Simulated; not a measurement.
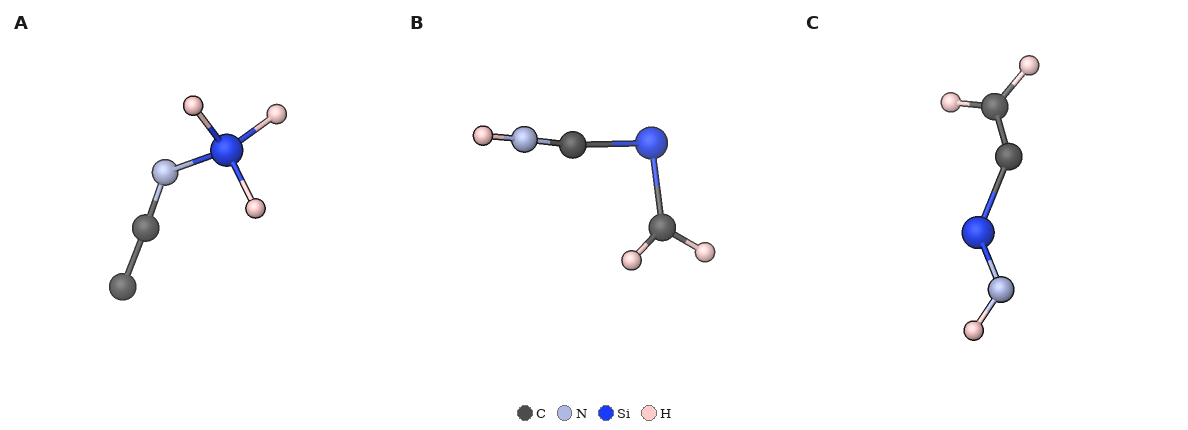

3 stationary structures of one formula. Geometries: PBE0-D4/def2-TZVP. Electronic energies: RHF-CCSD(T) (frozen core)/def2-TZVPP, without zero-point energy. No frequency run is at hand to confirm each as a minimum. Each is one conformer, not always the lowest.

### Which structure is the most stable?

B is lowest (Cs); C lies 0.436 eV above it (Cs), A lies 2.054 eV above it (Cs).

Timing: 3 timed runs behind this (CCSD(T)/def2-TZVPP; inputs of 7 atoms) took 26 to 37 s of wall time each, on 2 threads of Arm Neoverse V1 or Arm Neoverse V2. The hosts were shared, so the times are rough. The program was a development build.
